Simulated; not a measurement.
```yaml
crystal:
  periodic: [false, false, false]
  atoms:
    - {symbol: Cl, position_ang: [2.524431, 1.559106, -1.441450]}
    - {symbol: Si, position_ang: [1.763404, 0.607762, 0.212343]}
    - {symbol: C, position_ang: [0.813199, -0.893015, -0.350725]}
    - {symbol: C, position_ang: [-0.509324, -1.080890, -0.336831]}
    - {symbol: Si, position_ang: [-1.817377, 0.117157, 0.197910]}
    - {symbol: Cl, position_ang: [-1.774530, 0.446159, 2.207393]}
    - {symbol: Cl, position_ang: [-1.638871, 1.905109, -0.756172]}
    - {symbol: Cl, position_ang: [-3.623783, -0.692577, -0.277995]}
    - {symbol: H, position_ang: [0.908509, 1.555845, 0.955708]}
    - {symbol: H, position_ang: [2.909135, 0.165927, 1.041424]}
    - {symbol: H, position_ang: [1.428179, -1.712747, -0.726070]}
    - {symbol: H, position_ang: [-0.905871, -2.032937, -0.691634]}
basis:
  gaussian: {orbitals: def2-TZVPP}
hamiltonian: {xc: {name: CAM-B3LYP}, dispersion: d4}
output: {orbitals: {seedname: orbitals}}
```

What structure does this define?

The molecule is C₂H₄Cl₄Si₂. As SMILES it reads `Cl[SiH2]/C=C\[Si](Cl)(Cl)Cl`. It has no ring. Among its groups: alkene, Si–H bond. This geometry has C1 symmetry. Coordination: 2 Si tetrahedral; 2 C trigonal planar.

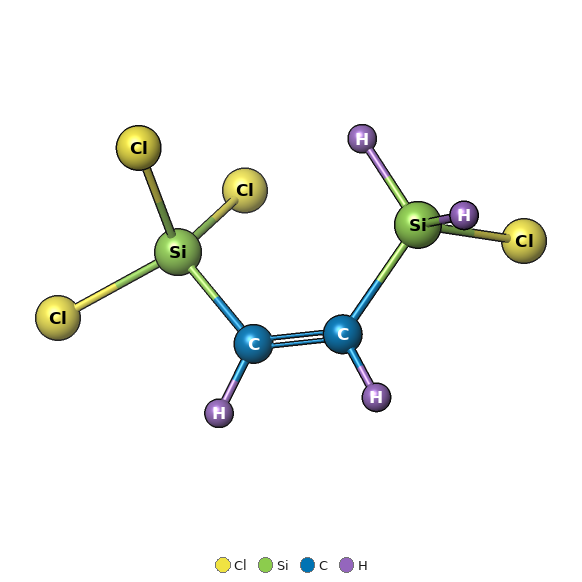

Simulated data, not a measurement (program: the program).

The CAM-B3LYP-D4/def2-TZVPP single point behind this (12 atoms in its input) took 1.9 s of wall time on one NVIDIA H100 GPU, with 2 threads (processor not recorded). The GPU was shared with other jobs. The program was a development build.
